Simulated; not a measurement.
Geometry relaxation of CH₄BClN

System: CH₄BClN, multiplicity 2.
Method: PBE0/def2-SVP, UKS.

Figures and captions count atoms from 1; the log counts them from 0 in places.

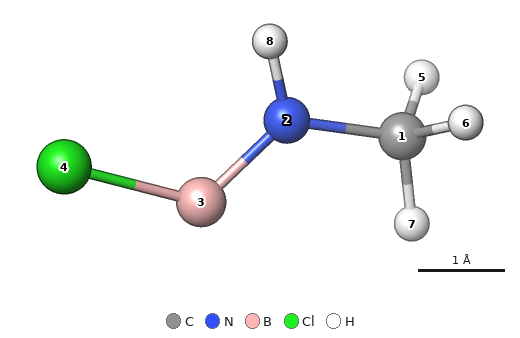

Figure 1. The starting structure (ball-and-stick view, seen at a tilt; atoms are numbered from 1 in the order of the input).

Input
```yaml
crystal:
  periodic: [false, false, false]
  atoms:
    - {symbol: C, position_ang: [0.510100, 0.482100, -0.973400]}
    - {symbol: N, position_ang: [-0.407900, -0.226000, -0.111700]}
    - {symbol: B, position_ang: [-0.261100, -0.415200, 1.248200]}
    - {symbol: Cl, position_ang: [-1.495300, -1.314500, 2.144800]}
    - {symbol: H, position_ang: [0.907000, -0.170400, -1.756500]}
    - {symbol: H, position_ang: [0.027900, 1.338900, -1.452800]}
    - {symbol: H, position_ang: [1.346700, 0.849900, -0.380000]}
    - {symbol: H, position_ang: [-1.220500, -0.605500, -0.573900]}
basis:
  gaussian: {orbitals: def2-SVP}
relax: {}
magnetization: {spin_polarized: true, initial_magnetization: 1}
hamiltonian: {xc: {name: PBE0}}
```

Launch command:
```bash
dft run job.yaml --threads 1 --pin off --max-ram 3480MiB --events-out events.jsonl --progress --plain --runs-dir runs
```

Log
```
The last accepted step is kept in runs//last_step.txt (removed where the run ends without a failure and the disk answers)
Functional definition: PBE0
  name "PBE0"
  parameter a = 0.25
  parameter kappa = 0.804
  parameter beta = 0.06672455060314922
  exchange = (1 - a)*pbe_x(kappa = kappa, mu = beta*pi^2/3) + a*exact_x
  correlation = pbe_c(beta = beta)
884 factors; integrals over basis functions are off by at most 4.6e-4 eV
mean field evaluation 1: about -15772.0868 eV, gradient 3.3e1 eV
mean field evaluation 2: about -15766.4774 eV, gradient 4.7e1 eV
mean field evaluation 4: about -15776.9275 eV, gradient 1.7e0 eV
mean field evaluation 8: about -15776.9954 eV, gradient 1.4e-1 eV
mean field evaluation 16: about -15776.9957 eV, gradient 1.8e-4 eV
mean field -15776.99567135 eV, -579.7938968902 hartree, gradient 4.9e-5 eV, S^2 0.754170; 0 other end points of the search recorded, 0 dependent functions left out
the calculation of the forces begins
reference -15776.99569633 eV, -579.7938978083 hartree; 20, 19 occupied and 60, 61 virtual orbitals, 884 factors
relax step   1: F+E_penalty+E_count = -15776.99567135 eV  Δ(F+E_penalty+E_count) = +0.000e0 eV  max|allowed force component| = 5.899e-1 eV/Å  Δτ_max = 0.0000 Å  (30 SCF iters, accepted)
these checks for a lower state are left out or cut short: starts, cluster_reference, orbital_swaps, neighbouring_geometries, increment
884 factors; integrals over basis functions are off by at most 4.6e-4 eV
mean field -15777.01343429 eV, -579.7945496664 hartree, gradient 1.0e-5 eV, S^2 0.754089; 0 other end points of the search recorded, 0 dependent functions left out
the calculation of the forces begins
reference -15777.01345932 eV, -579.7945505863 hartree; 20, 19 occupied and 60, 61 virtual orbitals, 884 factors
relax step   2: F+E_penalty+E_count = -15777.01343429 eV  Δ(F+E_penalty+E_count) = -1.776e-2 eV  max|allowed force component| = 2.468e-1 eV/Å  Δτ_max = 0.0436 Å  (36 SCF iters, accepted)
these checks for a lower state are left out or cut short: starts, cluster_reference, orbital_swaps, neighbouring_geometries, increment
884 factors; integrals over basis functions are off by at most 4.6e-4 eV
mean field evaluation 32: about -15777.0161 eV, gradient 9.7e-6 eV
mean field -15777.01614082 eV, -579.7946491294 hartree, gradient 1.1e-5 eV, S^2 0.754036; 0 other end points of the search recorded, 0 dependent functions left out
the calculation of the forces begins
reference -15777.01616584 eV, -579.7946500490 hartree; 20, 19 occupied and 60, 61 virtual orbitals, 884 factors
relax step   3: F+E_penalty+E_count = -15777.01614082 eV  Δ(F+E_penalty+E_count) = -2.707e-3 eV  max|allowed force component| = 5.065e-2 eV/Å  Δτ_max = 0.0157 Å  (37 SCF iters, accepted)
these checks for a lower state are left out or cut short: starts, cluster_reference, orbital_swaps, neighbouring_geometries, increment
884 factors; integrals over basis functions are off by at most 4.6e-4 eV
mean field -15777.01629271 eV, -579.7946547115 hartree, gradient 1.2e-5 eV, S^2 0.754024; 0 other end points of the search recorded, 0 dependent functions left out
the calculation of the forces begins
reference -15777.01631773 eV, -579.7946556308 hartree; 20, 19 occupied and 60, 61 virtual orbitals, 884 factors
relax step   4: F+E_penalty+E_count = -15777.01629271 eV  Δ(F+E_penalty+E_count) = -1.519e-4 eV  max|allowed force component| = 6.062e-3 eV/Å  Δτ_max = 0.0033 Å  (27 SCF iters, accepted)
```

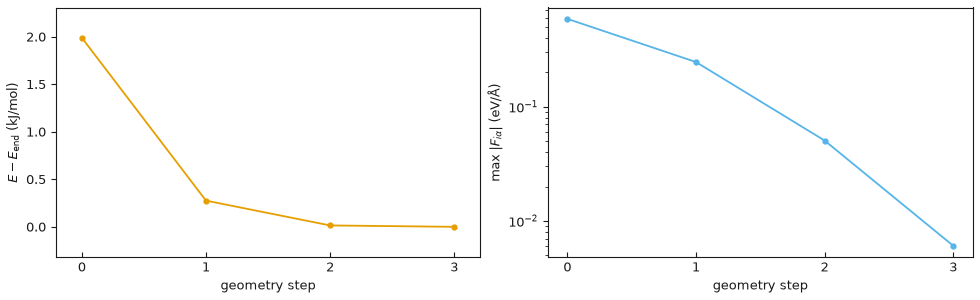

Figure 2. Progress of the relaxation, step by step (the first geometry is step 0 here and step 1 in the log).

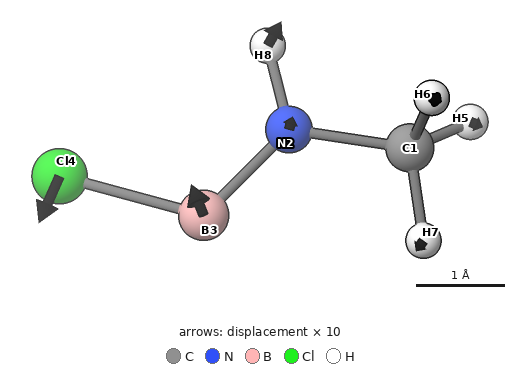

Figure 3. The starting structure with the displacements as black arrows, magnified 10 times (ball-and-stick view, seen at a tilt). The two geometries are laid on each other by the best rigid fit. After 3 geometry steps the energy has fallen by 1.99 kJ/mol. The largest force component goes from 0.59 to 0.0061 eV/Å. The largest move after the best rigid fit is that of Cl4, 0.059 Å. Largest moves by element: Cl 0.059 Å, B 0.039 Å, H 0.032 Å, N 0.016 Å, C 0.002 Å. Among the contacts that change: B3–Cl4 1.771 → 1.756 Å, N2–H8 1.009 → 1.018 Å, C1–H5 1.094 → 1.103 Å. Among the angles that change: N2–B3–Cl4 119.6° → 123.7°. (Atoms are counted from 1 in the order of the input.)

```
884 factors; integrals over basis functions are off by at most 4.6e-4 eV
mean field -15777.01629271 eV, -579.7946547115 hartree, gradient 1.2e-5 eV, S^2 0.754024; 1 other end points of the search recorded, 0 dependent functions left out
the calculation of the forces begins
reference -15777.01631773 eV, -579.7946556308 hartree; 20, 19 occupied and 60, 61 virtual orbitals, 884 factors
Total energy: -15777.01631773 eV, -579.7946556308 hartree
Atom 0 at     0.511903     0.482983    -0.972657 Å, force    -0.003582    -0.002935     0.004051 eV/Å
Atom 1 at    -0.416133    -0.228214    -0.124874 Å, force    -0.000012     0.000149    -0.001136 eV/Å
Atom 2 at    -0.294386    -0.431744     1.234856 Å, force     0.006062     0.004227    -0.002740 eV/Å
Atom 3 at    -1.470591    -1.310721     2.198113 Å, force    -0.003769    -0.003272     0.005141 eV/Å
Atom 4 at     0.920848    -0.167499    -1.763569 Å, force     0.000162    -0.000043    -0.000198 eV/Å
Atom 5 at     0.036201     1.351570    -1.457589 Å, force     0.000018     0.000263    -0.000079 eV/Å
Atom 6 at     1.350520     0.849063    -0.365514 Å, force    -0.000080    -0.000075    -0.000051 eV/Å
Atom 7 at    -1.231462    -0.606139    -0.604067 Å, force     0.001202     0.001686    -0.004987 eV/Å
Dipole moment:     0.012500     0.126029    -0.588615 e Å
```

Trajectory as extended XYZ (Å, eV, eV/Å), 4 frames, from step=1 to step=4
```
8
Properties=species:S:1:pos:R:3:forces:R:3 step=1 energy=-15776.99567
C     0.5101    0.4821   -0.9734   -0.2249  -0.1641   0.1561
N    -0.4079   -0.2260   -0.1117    0.5899   0.3126   0.1536
B    -0.2611   -0.4152    1.2482   -0.5051  -0.2863  -0.0373
Cl   -1.4953   -1.3145    2.1448    0.2214   0.1092   0.0975
H     0.9070   -0.1704   -1.7565    0.1212  -0.1569  -0.2247
H     0.0279    1.3389   -1.4528   -0.1095   0.2394  -0.1452
H     1.3467    0.8499   -0.3800    0.2366   0.1091   0.1440
H    -1.2205   -0.6055   -0.5739   -0.3296  -0.1629  -0.1440
8
Properties=species:S:1:pos:R:3:forces:R:3 step=2 energy=-15777.01343
C     0.5123    0.4836   -0.9743   -0.0845  -0.0629   0.0656
N    -0.4130   -0.2271   -0.1209    0.1917   0.0946   0.0834
B    -0.2836   -0.4266    1.2398   -0.2468  -0.1495   0.0298
Cl   -1.4833   -1.3159    2.1867    0.1753   0.1163  -0.0707
H     0.9173   -0.1681   -1.7630    0.0308  -0.0417  -0.0584
H     0.0340    1.3485   -1.4577   -0.0296   0.0622  -0.0376
H     1.3511    0.8509   -0.3722    0.0582   0.0258   0.0404
H    -1.2280   -0.6060   -0.5937   -0.0950  -0.0447  -0.0526
8
Properties=species:S:1:pos:R:3:forces:R:3 step=3 energy=-15777.01614
C     0.5123    0.4833   -0.9733   -0.0088  -0.0067   0.0084
N    -0.4154   -0.2278   -0.1244   -0.0012  -0.0004  -0.0020
B    -0.2931   -0.4311    1.2354   -0.0496  -0.0347   0.0293
Cl   -1.4734   -1.3125    2.1984    0.0507   0.0370  -0.0372
H     0.9208   -0.1679   -1.7642   -0.0027   0.0072   0.0060
H     0.0358    1.3518   -1.4582    0.0058  -0.0072   0.0031
H     1.3514    0.8498   -0.3664   -0.0078  -0.0034  -0.0063
H    -1.2315   -0.6063   -0.6026    0.0137   0.0081  -0.0012
8
Properties=species:S:1:pos:R:3:forces:R:3 step=4 energy=-15777.01629
C     0.5119    0.4830   -0.9727   -0.0036  -0.0029   0.0041
N    -0.4161   -0.2282   -0.1249    0.0000   0.0001  -0.0011
B    -0.2944   -0.4317    1.2349    0.0061   0.0042  -0.0027
Cl   -1.4706   -1.3107    2.1981   -0.0038  -0.0033   0.0051
H     0.9208   -0.1675   -1.7636    0.0002   0.0000  -0.0002
H     0.0362    1.3516   -1.4576    0.0000   0.0003  -0.0001
H     1.3505    0.8491   -0.3655   -0.0001  -0.0001  -0.0001
H    -1.2315   -0.6061   -0.6041    0.0012   0.0017  -0.0050
```

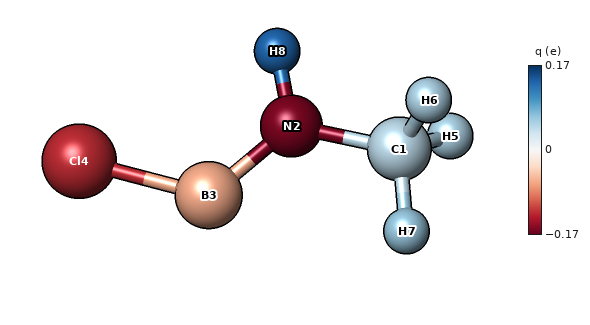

Figure 4. Mulliken charges, as the colour of each atom (ball-and-stick view, seen at a tilt; atoms are numbered from 1 in the order of the input). By element: C +0.05, N −0.16, B −0.06, Cl −0.13 and H +0.05 to +0.14 e.

Summary

| quantity | value |
| --- | --- |
| outcome | converged |
| total energy | −579.794656 hartree |
| basis functions | 80 |
| largest force | 0.008 eV/Å |
| ⟨S²⟩ | 0.754 |
| SCF solution under orbital rotations | stable |
| dipole moment | 2.89 D |
| hardware | 1 thread of Arm Neoverse N1, 24 GiB of memory available, shared host |
| wall time | 37 s |
| peak memory | 0.2 GiB |
